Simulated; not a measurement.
# How electrons decay in InGaCu₂S₄

InGaCu₂S₄, tetragonal, space group I4̄ (No. 82), with a = 5.417 Å and c = 10.840 Å. The states were computed for this cell by r²SCAN. Shown are waves along the normal of the (001) plane, without any component across it: on the right those that travel, on the left how fast the others decay. Energies count from the highest filled level.

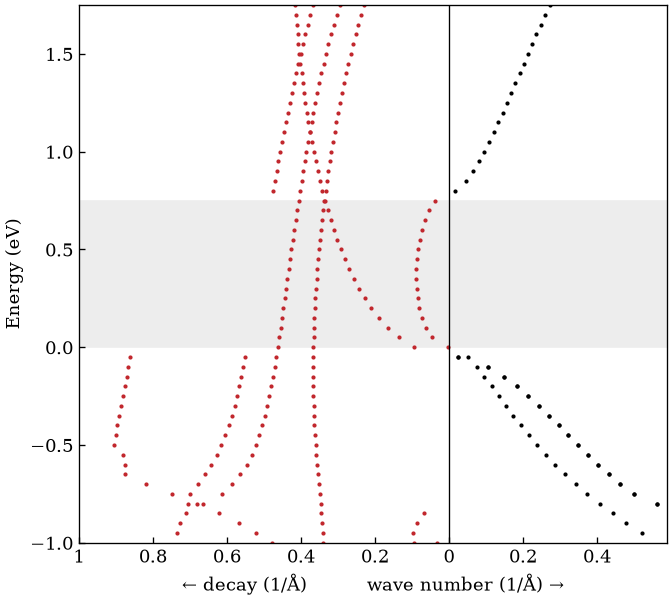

In the shaded range no wave travels along this direction; there every state dies off. The slowest one falls off by a factor e over 11.3 Å where it decays the fastest, 0.3 eV above the lower edge of that range. The chance to tunnel goes with the square of the amplitude: a layer 1.0 nm thick passes of the order of exp(−2 × 0.09 × 10) = 0.2 of the waves at that energy. Whether InGaCu₂S₄ takes this structure at room conditions isn't tested here.

Cost of the run (SCF and transmission, r2SCAN, InGaCu2S4, 8 atoms, k-mesh 6×6×6, cutoff 500 eV): 98 s of wall time on 2 threads of Arm Neoverse V2, shared host.
